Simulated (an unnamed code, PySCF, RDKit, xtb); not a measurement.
# Solving CHAuBSe, step by step, part 2 of 2

Only the formula CHAuBSe is given (odd number of electrons). Aim: find the structure of lowest free energy at 298.15 K, then its properties.

xtb, the unnamed code and PySCF; isolated molecules. Earlier steps stand in the parts before.

## Step 10: c415b at MP2/def2-TZVPP

Input file input.yaml:

```yaml
crystal:
  periodic: [false, false, false]
  atoms:
    - symbol: C
      position_ang: [-0.378057, -0.454804, 0.851248]
    - symbol: Au
      position_ang: [1.270330, -1.494963, 0.638793]
    - symbol: B
      position_ang: [-0.224101, 0.917310, 1.337146]
    - symbol: Se
      position_ang: [-0.032851, 2.569697, 1.922235]
    - symbol: H
      position_ang: [-1.305222, -0.975855, 0.591118]
basis:
  gaussian:
    orbitals: def2-TZVPP
correlation:
  method: mp2
  frozen_orbitals: {H: 0, B: 1, C: 1, Au: 0, Se: 9}
magnetization:
  spin_polarized: true
  initial_magnetization: 1
```

Command:

```console
$ dft run input.yaml --threads 2 --pin off --max-ram 4350MiB --events-out events.jsonl --progress --plain --runs-dir runs
```

Output (excerpt; [...] marks lines left out):

```text
Warning: RAYON_NUM_THREADS=2 ignored (pool sized by the plan → 2); use --threads N
Functional definition: HF
  name "HF"
[...]
1195 factors; integrals over basis functions are off by at most 9.6e-4 eV
[...]
mean field -70688.88289877 eV, -2597.7685318842 hartree, gradient 2.4e-6 eV, S^2 0.818067; 2 other end points of the search recorded, 0 dependent functions left out
11 core orbitals not correlated: weight in the atoms' cores, before any rotation towards them, 1.000 or more for the frozen orbitals, at most 0.000 for the correlated occupied ones
reference -70688.88289877 eV, -2597.7685318842 hartree; 22, 21 occupied and 147, 148 virtual orbitals, 1195 factors
second order -30.29849593 eV of doubles, -0.00000000 eV of singles
Total energy: -70719.18139470 eV, -2598.8819810725 hartree
```

Run time: 13 s. Hardware: 2 threads of Arm Neoverse V1, shared host; peak memory 0.54 GiB.

## Step 11: c596a at CCSD(T)/def2-SVP

Input file input.yaml:

```yaml
crystal:
  periodic: [false, false, false]
  atoms:
    - {symbol: C, position_ang: [1.038142, 0.114276, 1.880997]}
    - {symbol: Au, position_ang: [2.822570, 2.738773, 2.908152]}
    - {symbol: B, position_ang: [1.512855, 1.404439, 2.264390]}
    - {symbol: Se, position_ang: [-0.410839, 1.326825, 1.669038]}
    - {symbol: H, position_ang: [1.054171, -0.954537, 1.686978]}
basis:
  gaussian:
    orbitals: def2-SVP
magnetization:
  spin_polarized: true
  initial_magnetization: 1
correlation:
  method: ccsd_t
  frozen_orbitals: {H: 0, B: 1, C: 1, Au: 0, Se: 9}
scf:
  omitted_lower_state_checks: [cluster_reference]
```

Command:

```console
$ dft run input.yaml --threads 2 --pin off --max-ram 4350MiB --events-out events.jsonl --progress --plain --runs-dir runs
```

Output (excerpt; [...] marks lines left out):

```text
Warning: RAYON_NUM_THREADS=2 ignored (pool sized by the plan → 2); use --threads N
Functional definition: HF
  name "HF"
[...]
977 factors; integrals over basis functions are off by at most 8.7e-4 eV
[...]
mean field -70678.08931306 eV, -2597.3718749254 hartree, gradient 9.4e-6 eV, S^2 0.792873; 0 other end points of the search recorded, 0 dependent functions left out
11 core orbitals not correlated: weight in the atoms' cores, before any rotation towards them, 1.000 or more for the frozen orbitals, at most 0.000 for the correlated occupied ones
reference -70678.08931306 eV, -2597.3718749254 hartree; 22, 21 occupied and 64, 65 virtual orbitals, 977 factors
second order -22.05045007 eV of doubles, -0.00000000 eV of singles
cycle   1  -20.53161814 eV  change     1.5e0 eV  update   1.6e-1
[...]
cycle  13  -21.47892240 eV  change    3.5e-6 eV  update   1.3e-5
perturbative correction -0.80575804 eV, -0.0296110618 hartree
Total energy: -70700.37399350 eV, -2598.1908218264 hartree
Checks for a lower state left out: cluster_reference
```

Run time: 21 s. Hardware: 2 threads of Arm Neoverse V1, shared host; peak memory 0.72 GiB.

## Step 12: Free energies and the winner

Energies in kcal/mol from c415b; G adds the thermal terms to the CCSD(T)/def2-SVP + MP2/def2-TZVPP - MP2/def2-SVP energy. The columns left of the relaxed level are at the tight-binding geometries.

| label | SMILES | spin | GFN2-xTB | r2SCAN-D4/def2-SVP | PBE0-D3(BJ)/def2-SVP | HF/def2-SVP | MP2/def2-SVP | CCSD(T)/def2-SVP + MP2/def2-TZVPP - MP2/def2-SVP | G | share at equilibrium | T1 |
| --- | --- | --- | --- | --- | --- | --- | --- | --- | --- | --- | --- |
| c415b | [Se]/B=[CH]/[Au] | doublet | 0.0 | 0.0 | 0.0 | 0.0 | 0.0 | 0.0 | 0.0 | 76.1 % | 0.029 |
| c596a | [Au][B]1[CH][Se]1 | doublet | 4.2 | 2.5 | 1.2 | 14.4 | -3.4 | 0.1 | 0.7 | 23.9 % | 0.024 |
| c818a | [Se]=[C][BH][Au] | doublet | 1.7 | 11.4 | 12.6 | 25.1 | 8.2 | 10.8 | 10.0 | < 0.1 % | 0.027 |

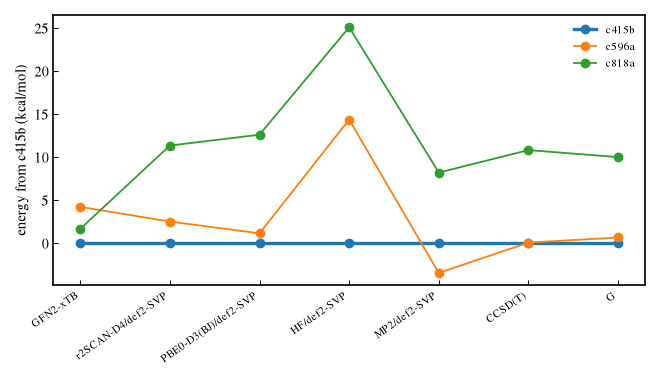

The finalists at each level, measured from c415b.

Lowest found: c415b, `[Se]/B=[CH]/[Au]`, a doublet of point group Cs. Bond lengths: C1–Au2 1.961 Å, C1–B3 1.464 Å, B3–Se4 1.763 Å, C1–H5 1.095 Å. Angles: Au2–C1–B3 116.4°, C1–B3–Se4 179.8°, Au2–C1–H5 115.7°, B3–C1–H5 127.9°.

```xyz
5

C    -0.3781   -0.4548    0.8512
Au    1.2703   -1.4950    0.6388
B    -0.2241    0.9173    1.3371
Se   -0.0329    2.5697    1.9222
H    -1.3052   -0.9759    0.5911
```

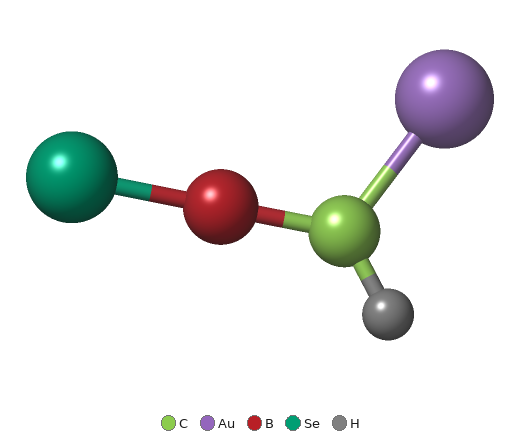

The lowest structure found, seen from a chosen angle (carbon green, gold purple, boron red, selenium teal, hydrogen grey).

## Step 13: Density, orbitals and dipole (PBE0/def2-TZVPD)

Input file input.yaml:

```yaml
crystal:
  periodic: [false, false, false]
  atoms:
    - {symbol: C, position_ang: [-0.378057, -0.454804, 0.851248]}
    - {symbol: Au, position_ang: [1.270330, -1.494963, 0.638793]}
    - {symbol: B, position_ang: [-0.224101, 0.917310, 1.337146]}
    - {symbol: Se, position_ang: [-0.032851, 2.569697, 1.922235]}
    - {symbol: H, position_ang: [-1.305222, -0.975855, 0.591118]}
basis:
  gaussian: {orbitals: def2-TZVPD}
hamiltonian: {xc: pbe0}
magnetization: {spin_polarized: true, initial_magnetization: 1}
output: {forces: true, orbitals: {seedname: orbitals}}
```

Command:

```console
$ dft run input.yaml --threads 2 --pin off --max-ram 4350MiB --events-out events.jsonl --progress --plain --runs-dir runs
```

Output (excerpt; [...] marks lines left out):

```text
Warning: RAYON_NUM_THREADS=2 ignored (pool sized by the plan → 2); use --threads N
Functional definition: PBE0
  name "PBE0"
[...]
1254 factors; their error is unknown
[...]
mean field -70762.34196897 eV, -2600.4681029215 hartree, gradient 6.6e-5 eV, S^2 0.768750; 0 other end points of the search recorded, 0 dependent functions left out
[...]
reference -70762.34200849 eV, -2600.4681043738 hartree; 33, 32 occupied and 150, 151 virtual orbitals, 1254 factors
Total energy: -70762.34200849 eV, -2600.4681043738 hartree
Atom 0 at    -0.378057    -0.454804     0.851248 Å, force    -0.191098     0.101256     0.020117 eV/Å
Atom 1 at     1.270330    -1.494963     0.638793 Å, force    -0.089275     0.052141     0.009760 eV/Å
Atom 2 at    -0.224101     0.917310     1.337146 Å, force    -0.013073    -0.224364    -0.079577 eV/Å
Atom 3 at    -0.032851     2.569697     1.922235 Å, force    -0.014027    -0.089063    -0.031553 eV/Å
Atom 4 at    -1.305222    -0.975855     0.591118 Å, force     0.307474     0.160030     0.081254 eV/Å
Dipole moment:     0.252160    -0.665004    -0.206407 e Å
```

It took 11 s on 2 threads of Arm Neoverse V1, shared host; peak memory 0.63 GiB.

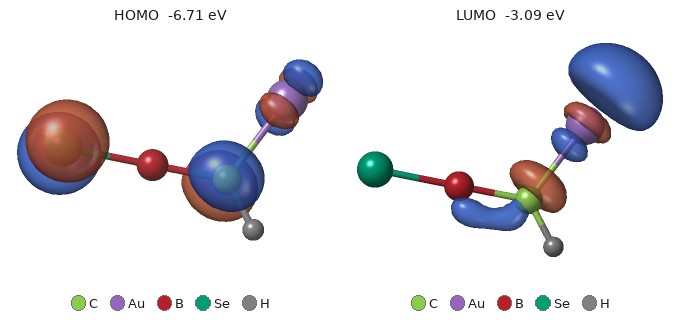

Frontier orbitals of this run (spin up), surfaces at ±0.2 Å^-3/2.

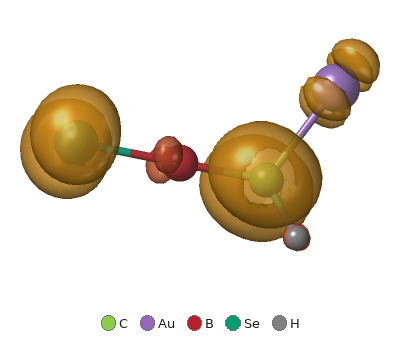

Spin density, surfaces at ±0.03 e/Å³.

## Step 14: Frequencies after a tight-binding relaxation (GFN2-xTB)

Input file start.xyz:

```xyz
5
c415b
C     -0.378057    -0.454804     0.851248
Au     1.270330    -1.494963     0.638793
B     -0.224101     0.917310     1.337146
Se    -0.032851     2.569697     1.922235
H     -1.305222    -0.975855     0.591118
```

Command:

```console
$ xtb start.xyz --gfn 2 --ohess tight --uhf 1
```

Output (excerpt; [...] marks lines left out):

```text
* xtb version 6.7.1
[...]
          :  # basis functions                  29          :
[...]
          :  # electrons                        25          :
[...]
          :  Hamiltonian                  GFN2-xTB          :
[...]
          :  net charge                          0          :
          :  unpaired electrons                  1          :
[...]
   *** convergence criteria satisfied after 15 iterations ***
[...]
   *** GEOMETRY OPTIMIZATION CONVERGED AFTER 8 ITERATIONS ***
[...]
   *** convergence criteria satisfied after 3 iterations ***
[...]
         ::                     SUMMARY                     ::
         :::::::::::::::::::::::::::::::::::::::::::::::::::::
         :: total energy             -10.858257967532 Eh    ::
         :: gradient norm              0.000255806614 Eh/a0 ::
         :: HOMO-LUMO gap              2.910728062585 eV    ::
         ::.................................................::
         :: SCC energy               -10.941421054954 Eh    ::
         :: -> isotropic ES            0.033980330557 Eh    ::
         :: -> anisotropic ES          0.001819787080 Eh    ::
         :: -> anisotropic XC          0.001467998723 Eh    ::
         :: -> dispersion             -0.003904942146 Eh    ::
         :: repulsion energy           0.083163087423 Eh    ::
         :: add. restraining           0.000000000000 Eh    ::
         :: total charge              -0.000000000000 e     ::
         :::::::::::::::::::::::::::::::::::::::::::::::::::::
[...]
        13        1.0000           -0.3448723              -9.3845 (HOMO)
        14                         -0.2379050              -6.4737 (LUMO)
[...]
     #   Z          covCN         q      C6AA      α(0)
     1   6          2.798    -0.214    33.670     9.506
     2  79          0.997     0.223   276.641    31.867
     3   5          1.847     0.259    36.221    12.676
     4  34          0.908    -0.308   236.846    26.971
     5   1          0.926     0.040     2.453     2.449
[...]
          | TOTAL ENERGY              -10.858257967532 Eh   |
          | TOTAL ENTHALPY            -10.834387225573 Eh   |
          | TOTAL FREE ENERGY         -10.872981865856 Eh   |
          | GRADIENT NORM               0.000255806833 Eh/α |
[...]
```

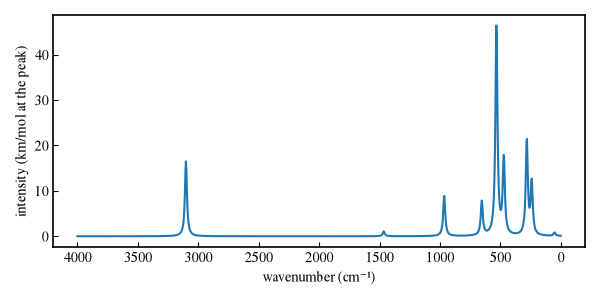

Harmonic infrared spectrum, unscaled, lines broadened by 10 cm⁻¹.

## Step 15: Electronic excitations (TD-PBE0/def2-SVPD)

Input file run.py:

```python
from pyscf import gto, dft, tdscf

mol = gto.M(
    atom='''
C     -0.378057    -0.454804     0.851248
Au     1.270330    -1.494963     0.638793
B     -0.224101     0.917310     1.337146
Se    -0.032851     2.569697     1.922235
H     -1.305222    -0.975855     0.591118
''',
    verbose=3,
    spin=1,
    basis='def2-svpd',
    ecp={'Au': 'def2-svp'},
    max_memory=3100,
)

ks = dft.UKS(mol)
ks.xc = 'pbe0'
ks = ks.density_fit(auxbasis='def2-universal-jkfit')
ks.grids.level = 2
ks.max_cycle = 100
ks.kernel()
if not ks.converged:
    ks = ks.newton().run(ks.mo_coeff, ks.mo_occ)

e_tot = ks.e_tot
print('E(%s) = %.9f' % ('PBE0', e_tot))

td = tdscf.TDA(ks)
td.nstates = 5
td.kernel()
td.analyze()
roots = td.e * 27.211386
osc = td.oscillator_strength()
print('state   eV      nm      f')
for i, (w, f) in enumerate(zip(roots, osc), 1):
    print('%3d %9.4f %8.1f %9.5f' % (i, w, 1239.842 / w, f))
```

Command:

```console
$ OMP_NUM_THREADS=2 python run.py
```

Output:

```text
WARN: HOMO -0.494740601913514 >= LUMO -0.494740601913517

converged SCF energy = -2600.10544351473  <S^2> = 0.76832662  2S+1 = 2.0182434
E(PBE0) = -2600.105443515
Excitation energies (eV)
[1.88384781 2.28091482 2.53199779 2.65829681 2.97917022]

** Excitation energies and oscillator strengths **
state   eV      nm      f
  1    1.8838    658.1   0.00101
  2    2.2809    543.6   0.00119
  3    2.5320    489.7   0.03636
  4    2.6583    466.4   0.00002
  5    2.9792    416.2   0.00336
```

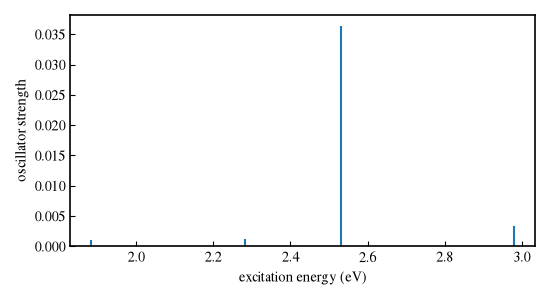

Vertical excitations as sticks.

The roots found:

| excited state | energy (eV) | strength |
| --- | --- | --- |
| 1 | 1.884 | 0.0010 |
| 2 | 2.281 | 0.0012 |
| 3 | 2.532 | 0.0364 |
| 4 | 2.658 | 0.0000 |
| 5 | 2.979 | 0.0034 |

## Step 16: The cation at the same geometry (PBE0/def2-TZVPD)

input.yaml: that of step 13 with these lines changed.

```diff
@@ -9,5 +9,6 @@
 basis:
-  gaussian: {orbitals: def2-TZVPD}
-hamiltonian: {xc: pbe0}
-magnetization: {spin_polarized: true, initial_magnetization: 1}
-output: {forces: true, orbitals: {seedname: orbitals}}
+  gaussian:
+    orbitals: def2-TZVPD
+total_charge: 1
+hamiltonian:
+  xc: pbe0
```

Command:

```console
$ dft run input.yaml --threads 2 --pin off --max-ram 4350MiB --events-out events.jsonl --progress --plain --runs-dir runs
```

Output:

```text
Warning: RAYON_NUM_THREADS=2 ignored (pool sized by the plan → 2); use --threads N
Functional definition: PBE0
  name "PBE0"
  parameter a = 0.25
  parameter kappa = 0.804
  parameter beta = 0.06672455060314922
  exchange = (1 - a)*pbe_x(kappa = kappa, mu = beta*pi^2/3) + a*exact_x
  correlation = pbe_c(beta = beta)
1254 factors; their error is unknown
mean field evaluation 1: about -70730.1707 eV, gradient 9.2e1 eV
mean field evaluation 2: about -70592.2331 eV, gradient 2.4e2 eV
mean field evaluation 4: about -70746.6757 eV, gradient 5.7e1 eV
mean field evaluation 8: about -70753.4847 eV, gradient 2.7e-1 eV
mean field evaluation 16: about -70753.8058 eV, gradient 3.4e-4 eV
mean field -70753.80582843 eV, -2600.1544055428 hartree, gradient 3.4e-5 eV, S^2 0.000000; 0 other end points of the search recorded, 0 dependent functions left out
reference -70753.80586296 eV, -2600.1544068118 hartree; 32, 32 occupied and 151, 151 virtual orbitals, 1254 factors
Total energy: -70753.80586296 eV, -2600.1544068118 hartree
```

Run time: 4.5 s. Hardware: 2 threads of Arm Neoverse V1, shared host.

Difference from the parent: 8.54 eV. Only this spin of the product was run; a higher spin can lie lower.

## Step 17: The anion at the same geometry (PBE0/def2-TZVPD)

input.yaml: that of step 16 with these lines changed.

```diff
@@ -11,4 +11,6 @@
     orbitals: def2-TZVPD
-total_charge: 1
+total_charge: -1
 hamiltonian:
-  xc: pbe0
+  xc: {name: PBE0}
+scf:
+  lower_state_search: "off"
```

Command:

```console
$ dft run input.yaml --threads 2 --pin off --max-ram 4350MiB --events-out events.jsonl --progress --plain --runs-dir runs
```

Output (excerpt; [...] marks lines left out):

```text
Warning: RAYON_NUM_THREADS=2 ignored (pool sized by the plan → 2); use --threads N
Functional definition: PBE0
  name "PBE0"
[...]
1254 factors; their error is unknown
[...]
mean field -70764.46203332 eV, -2600.5460138494 hartree, gradient 2.0e-6 eV, S^2 0.000000; 0 other end points of the search recorded, 0 dependent functions left out
reference -70764.46207021 eV, -2600.5460152051 hartree; 33, 33 occupied and 150, 150 virtual orbitals, 1254 factors
Total energy: -70764.46207021 eV, -2600.5460152051 hartree
Checks for a lower state left out: stability, starts, cluster_reference, orbital_swaps, neighbouring_geometries, increment
```

Wall time 2.8 s (2 threads of Arm Neoverse V1, shared host).

Parent less the species with the added electron: 2.12 eV.

## Step 18: The quartet at the same geometry (PBE0/def2-TZVPD)

input.yaml: that of step 17 with these lines changed.

```diff
@@ -1 +1,4 @@
+basis:
+  gaussian:
+    orbitals: def2-TZVPD
 crystal:
@@ -8,9 +11,6 @@
     - {symbol: H, position_ang: [-1.305222, -0.975855, 0.591118]}
-basis:
-  gaussian:
-    orbitals: def2-TZVPD
-total_charge: -1
+magnetization:
+  spin_polarized: true
+  initial_magnetization: 3
 hamiltonian:
   xc: {name: PBE0}
-scf:
-  lower_state_search: "off"
```

Command:

```console
$ dft run input.yaml --threads 2 --pin off --max-ram 4350MiB --events-out events.jsonl --progress --plain --runs-dir runs
```

Output:

```text
Warning: RAYON_NUM_THREADS=2 ignored (pool sized by the plan → 2); use --threads N
Functional definition: PBE0
  name "PBE0"
  parameter a = 0.25
  parameter kappa = 0.804
  parameter beta = 0.06672455060314922
  exchange = (1 - a)*pbe_x(kappa = kappa, mu = beta*pi^2/3) + a*exact_x
  correlation = pbe_c(beta = beta)
1254 factors; their error is unknown
mean field evaluation 1: about -70749.6179 eV, gradient 4.3e1 eV
mean field evaluation 2: about -70700.1736 eV, gradient 9.5e1 eV
mean field evaluation 4: about -70755.9764 eV, gradient 2.3e1 eV
mean field evaluation 8: about -70759.4653 eV, gradient 3.6e-1 eV
mean field evaluation 16: about -70759.7925 eV, gradient 2.5e-2 eV
mean field evaluation 32: about -70759.6343 eV, gradient 1.6e0 eV
mean field -70759.79254626 eV, -2600.3744133651 hartree, gradient 4.1e-5 eV, S^2 3.776904; 4 other end points of the search recorded, 0 dependent functions left out
reference -70759.79258761 eV, -2600.3744148846 hartree; 34, 31 occupied and 149, 152 virtual orbitals, 1254 factors
Total energy: -70759.79258761 eV, -2600.3744148846 hartree
```

Wall time 16 s (2 threads of Arm Neoverse V1, shared host); peak memory 0.63 GiB.

It lies 2.55 eV above the doublet.

## Step 19: Summary of results

The summary covers parts 1 to 2.

```
                                                       quantity                                                                     value
                                         lowest structure found                                             [Se]/B=[CH]/[Au], doublet, Cs
                                                  next finalist                      [Au][B]1[CH][Se]1, doublet, 0.7 kcal/mol higher in G
                      share at equilibrium, among the finalists                                                                    76.1 %
                                                         funnel  126 starts, 23 minima at GFN2-xTB, 6 screening runs, 4 relaxed, 3 ranked
harmonic wavenumbers, lowest and highest (PBE0-D3(BJ)/def2-SVP)                                                          56 and 3221 cm⁻¹
                            rotational constants, same geometry                                             0.6039, 0.01471, 0.01436 cm⁻¹
                                dipole moment (PBE0/def2-TZVPD)                                                                    3.56 D
           HOMO energy (highest over α and β) (PBE0/def2-TZVPD)                                                                  -6.71 eV
            LUMO energy (lowest over α and β) (PBE0/def2-TZVPD)                                                                  -3.65 eV
                          lowest excitation (TD-PBE0/def2-SVPD)                                                       1.88 eV (f = 0.001)
                   strongest of the states computed, same level                                                       2.53 eV (f = 0.036)
             vertical ionisation energy (to the singlet cation)                                                                   8.54 eV
                                     vertical electron affinity                                                                   2.12 eV
                                  vertical quartet less doublet                                                                  +2.55 eV
```

**Reading.** The lowest structure found is `[Se]/B=[CH]/[Au]`. Its margin of 0.7 kcal/mol is inside the likely error of CCSD(T)/def2-SVP + MP2/def2-TZVPP - MP2/def2-SVP with harmonic terms (about 1.5 kcal/mol), so the order of the first two is not settled. GFN2-xTB, r2SCAN-D4/def2-SVP, PBE0-D3(BJ)/def2-SVP and HF/def2-SVP already put its bonding pattern lowest among the structures in one piece; MP2/def2-SVP favours the doublet [Au][B]1[CH][Se]1. Spin-orbit coupling, which matters for elements this heavy, is left out. Lowest found is not proven lowest: the search is finite, and each finalist counts with one conformer.
